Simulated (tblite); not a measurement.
**Run report: Si3H5OF, property calculation**

Si3H5OF, multiplicity 3, computed with IPEA1-xTB, U-SCC, in an applied electric field (tblite 0.8.0).

The geometry is that of the parent species in another charge or spin state.

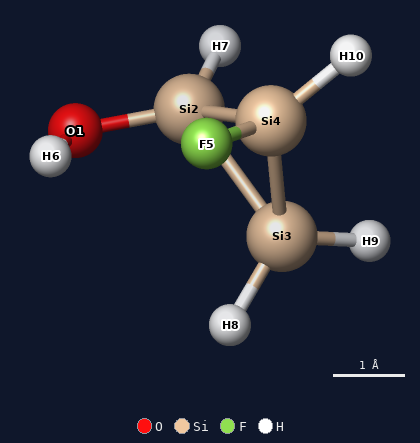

Fig. 1: The structure as given in the input (ball-and-stick view, seen at a tilt; atoms are numbered from 1 in the order of the input). Bond lengths as drawn: F–Si 1.60 Å, H–O 0.97 Å, H–Si 1.49 Å, O–Si 1.65 Å and Si–Si 2.25 to 2.28 Å.

Key numbers:

| quantity | value |
| --- | --- |
| outcome | converged |
| total energy | −18.739737 hartree |
| basis functions | 47 |
| largest force | 4.813 eV/Å |
| dipole moment | 12.57 D |
| hardware | 1 thread of Arm Neoverse V1, 24 GiB of memory available, shared host |
| peak memory | 0.11 GiB |

Remarks:

Settings chosen away from the usual ones: etemp; field; spinpol.

The input (script.py):
```python
"""IPEA1-xTB single point with population analysis"""
import json
import numpy as np
from tblite.interface import Calculator
from tblite.library import ffi
from rdkit import Chem
from rdkit.Chem import AllChem

m = Chem.AddHs(Chem.MolFromSmiles('O[SiH]1[SiH2][SiH]1F'))
AllChem.EmbedMolecule(m, randomSeed=362)
AllChem.MMFFOptimizeMolecule(m, maxIters=200)
symbols = [a.GetSymbol() for a in m.GetAtoms()]
numbers = np.array([a.GetAtomicNum() for a in m.GetAtoms()])
positions = m.GetConformer().GetPositions() / 0.52917721

tb = Calculator("IPEA1-xTB", numbers, positions, charge=0, uhf=2)
tb.set("temperature", 500 * 3.166811563e-6)  # kB T in hartree
tb.add("spin-polarization", 1.0)
tb.add("electric-field", ffi.new("double[3]", [-0.0139, 0.0243, 0.0041]))  # atomic units
tb.add("bond-orders")
tb.add("molecular-multipoles")
sp = tb.singlepoint()

thr = 0.3
print(f"E(total): {sp.get('energy') * 627.5095:.8f} kcal/mol")
eps = np.atleast_2d(sp.get("orbital-energies")) * 27.211386
occ = np.atleast_2d(sp.get("orbital-occupations"))
filled = occ.sum(axis=0) if eps.shape[0] == 1 else occ[0]
homo = np.nonzero(filled > 0.5)[0].max()
print(f"HOMO {eps[0, homo]:.4f} eV")
if homo + 1 < eps.shape[1]:
    print(f"LUMO {eps[0, homo + 1]:.4f} eV, gap {eps[0, homo + 1] - eps[0, homo]:.4f} eV")
mu = sp.get("dipole") * 2.541746
print(f"|mu|: {np.linalg.norm(mu):.4f} D, components " + " ".join(f"{c:.4f}" for c in mu))
q = sp.get("charges")
print("atom     charge    atomic energy/Eh")
for i, (s, e) in enumerate(zip(symbols, sp.get("energies"))):
    print(f"{s:<2}{i + 1:<3} {q[i]:9.4f} {e:14.6f}")
bo = sp.get("bond-orders")
bo = bo[..., 0] if bo.ndim == 3 else bo
print("Wiberg-Mayer bond orders above {}:".format(thr))
for i in range(len(symbols)):
    for k in range(i):
        if bo[i, k] > thr:
            print(f"  {symbols[k]}{k + 1}-{symbols[i]}{i + 1}  {bo[i, k]:.3f}")
print("traceless quadrupole (xx xy yy xz yz zz, e bohr^2):", np.round(sp.get("quadrupole"), 4))
out = {k: np.asarray(sp.get(k)).tolist() for k in ("energy", "gradient", "charges", "dipole", "orbital-energies", "orbital-occupations", "bond-orders", "energies", "quadrupole")}
out.update(symbols=symbols, positions=(positions * 0.529177210903).tolist())
json.dump(out, open("results.json", "w"))
```

Command:
```bash
python script.py
```

Log:
```
------------------------------------------------------------
  cycle        total energy    energy error   density error
------------------------------------------------------------
      1     -17.74941376820  -1.7877388E+01   3.0279968E-01
      2     -17.62647904633   1.2293472E-01   3.0471688E-01
      3     -18.60564790245  -9.7916886E-01   1.6530055E-01
      4     -18.68034909484  -7.4701192E-02   6.7653833E-02
      5     -18.72935186927  -4.9002774E-02   3.0674081E-02
      6     -18.73793644992  -8.5845806E-03   2.2721228E-02
      7     -18.73798789175  -5.1441828E-05   2.2195412E-02
      8     -18.73966033636  -1.6724446E-03   3.3646458E-03
      9     -18.73972422307  -6.3886704E-05   1.8216710E-03
     10     -18.73973589141  -1.1668340E-05   8.2170169E-04
     11     -18.73973664167  -7.5025927E-07   1.6758543E-04
     12     -18.73973691119  -2.6952063E-07   5.5952344E-05
     13     -18.73973690746   3.7226435E-09   3.6155891E-05
     14     -18.73973691397  -6.5054770E-09   5.0331481E-06
------------------------------------------------------------

 total:                                   0.014 sec
E(total): -11759.36294102 kcal/mol
HOMO -8.1184 eV
LUMO -6.9267 eV, gap 1.1917 eV
|mu|: 12.5666 D, components -7.4945 9.9125 1.8688
atom     charge    atomic energy/Eh
O 1     -0.3847      -4.668431
Si2      0.0663      -2.098639
Si3     -0.0137      -1.969049
Si4      0.3935      -2.037616
F 5     -0.0987      -5.288690
H 6      0.1667      -0.558344
H 7     -0.0833      -0.543543
H 8     -0.0573      -0.535384
H 9     -0.0378      -0.528595
H 10     0.0488      -0.511445
Wiberg-Mayer bond orders above 0.3:
  Si2-F5  0.910
traceless quadrupole (xx xy yy xz yz zz, e bohr^2): [-1.3309  6.0201 -3.2927 -3.3505  6.7321  4.6237]
```

The tblite run behind this (10 atoms in its input) needed 0.26 s on one thread of Arm Neoverse V1. The machine was shared with other jobs, which can slow a run.
